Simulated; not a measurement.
# Calculations on CH₅ClOSi

**1. Relaxation**

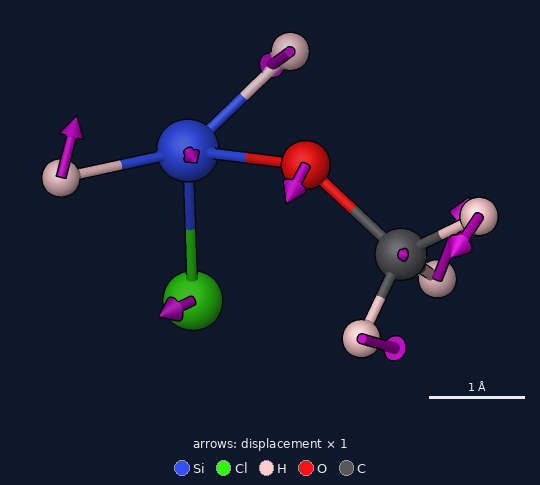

This is a relaxation of CH$_{5}$ClOSi (started from a transition state, displaced along its imaginary mode). The starting structure is drawn; purple arrows show the displacements, at their true length. The two geometries are superimposed by the best rigid fit.

The picture is a ball-and-stick view, seen at a tilt.

Method: RKS PBE0-D4/def2-TZVP.

Input
```yaml
crystal:
  periodic: [false, false, false]
  atoms:
    - {symbol: Si, position_ang: [-1.026339, -0.380149, -1.024961]}
    - {symbol: Cl, position_ang: [0.542522, -1.445199, -1.873031]}
    - {symbol: H, position_ang: [-1.022423, 1.120552, -1.000883]}
    - {symbol: O, position_ang: [-0.521726, 0.394894, 0.400362]}
    - {symbol: C, position_ang: [0.747072, 0.451719, 0.924553]}
    - {symbol: H, position_ang: [-1.951020, -1.537438, -0.648721]}
    - {symbol: H, position_ang: [1.525867, 0.548169, 0.152550]}
    - {symbol: H, position_ang: [0.901127, -0.468569, 1.479518]}
    - {symbol: H, position_ang: [0.804921, 1.315919, 1.590612]}
basis:
  gaussian: {orbitals: def2-TZVP}
hamiltonian: {xc: pbe0, dispersion: d4}
relax: {f_tol: 0.005, max_steps: 200}
```

**Atoms of which element are displaced furthest, and by how much?**

Hydrogen: up to 1.03 Å, against 0.52 Å for oxygen.

**What happened in the run?**

Over 24 accepted moves (28 points after the start) the energy falls by 2.326 eV. Largest force component: 2.8 eV/Å at the start, 0.0028 eV/Å at the end. The line search rejected the trial steps at points 7, 14, 20, 22 of the run, counted from 0. The atom that moves furthest after the best rigid fit is H7 (1.03 Å). Largest moves by element: H 1.03 Å, O 0.52 Å, Cl 0.49 Å, Si 0.20 Å, C 0.12 Å. Some distances before and after: Si1–O4 1.699 → 1.626 Å, Si1–H6 1.528 → 1.474 Å, O4–C5 1.374 → 1.413 Å, Si1–Cl2 2.077 → 2.057 Å. Bond angles that change, for instance: H3–Si1–O4 61.9° → 111.2°, H3–Si1–H6 139.0° → 113.2°, Cl2–Si1–H3 121.1° → 106.0°. Among other motions, groups turn about Si1–O4 by about 60°. The run took about 3 core-minutes on a shared host.

**2. Relaxation**

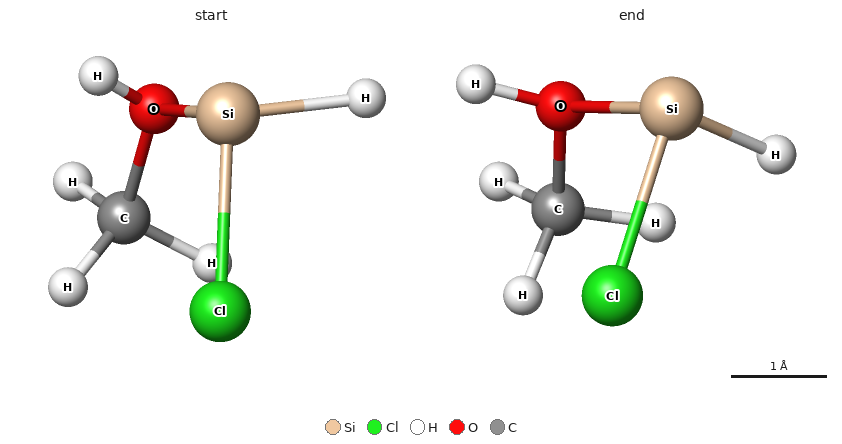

The structure of CH₅ClOSi (started from a transition state, displaced along its imaginary mode) before (left) and after (right) a relaxation, at one scale.

A ball-and-stick model, seen from a free direction.

All numbers below come from RKS PBE0-D4/def2-TZVP. Set-up: force threshold 0.005 eV/Å; at most 200 steps.

Q: Describe what moved and what it gained.

A: An H atom moves most after the best rigid fit: 0.86 Å. By element the largest moves are H 0.86 Å, Cl 0.40 Å, Si 0.25 Å, O 0.22 Å, C 0.19 Å. Among the contacts that change: H–Si 1.901 → 2.473 Å, H–O 0.873 → 0.964 Å, C–O 1.487 → 1.442 Å, Cl–Si 2.110 → 2.149 Å. Among the angles between lasting bonds that change: Si–O–H 72.8° → 108.4°, O–Si–H 99.6° → 86.0°, H–O–C 122.3° → 110.4°. Among other motions, groups turn about O–Si by about 40°. After 13 geometry steps the energy has fallen by 0.940 eV. Largest force component: 6 eV/Å at the start, 0.0039 eV/Å at the end.

**3. Reaction**

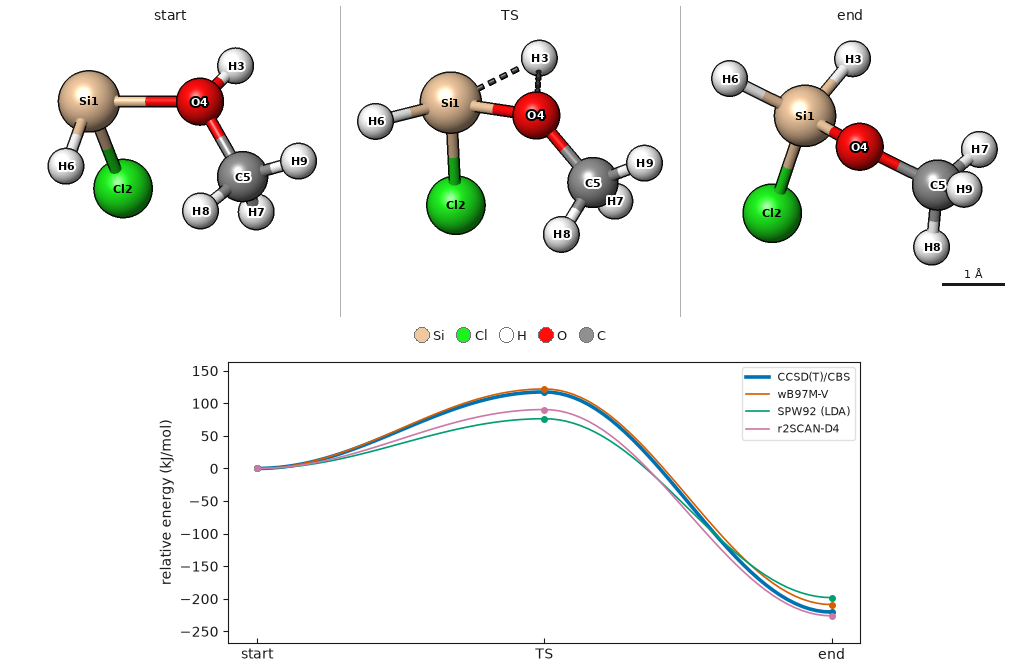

A reaction step of CH5ClOSi, with its energy diagram. A ball-and-stick model, seen from a free direction. Dashed sticks mark bonds that form or break.

Stationary points at PBE0-D4/def2-TZVP, single-point energies with CCSD(T)/CBS, wB97M-V, SPW92 (LDA), r2SCAN-D4 (def2-TZVPP where no basis is named). The energies are electronic, without zero-point or thermal terms, and both ends are the minima reached downhill from the saddle, with any fragments still in contact. CCSD(T)/CBS stands for a frozen-core estimate: MP2 correlation extrapolated from def2-TZVPP and def2-QZVPP, CCSD(T) minus MP2 from the smaller set.

Q: Describe the step and its energetics.

A: From the start over the saddle to the end, a bond forms: Si1–H3 (2.47 → 1.64 → 1.48 Å). A bond breaks: H3–O4 (0.96 → 1.26 → 2.57 Å). Bonds that stay but change much: Si1–O4 (1.99 → 1.83 → 1.63 Å). The saddle has one imaginary mode, 1550i cm⁻¹. With CCSD(T)/CBS the barrier is 117.5 kJ/mol from the start and 337.8 kJ/mol from the end, and the end lies 220.3 kJ/mol below the start.

```csv
level,barrier from the start (kJ/mol),barrier from the end (kJ/mol),the end less the start (kJ/mol)
CCSD(T)/CBS,117.5,337.8,−220.3
wB97M-V,122.1,330.9,−208.8
SPW92 (LDA),76.4,274.6,−198.2
r2SCAN-D4,90.5,316.6,−226.1
```

Against CCSD(T)/CBS, wB97M-V comes closest on the barrier from the start (+4.6 kJ/mol) and SPW92 (LDA) misses most (−41.1 kJ/mol).
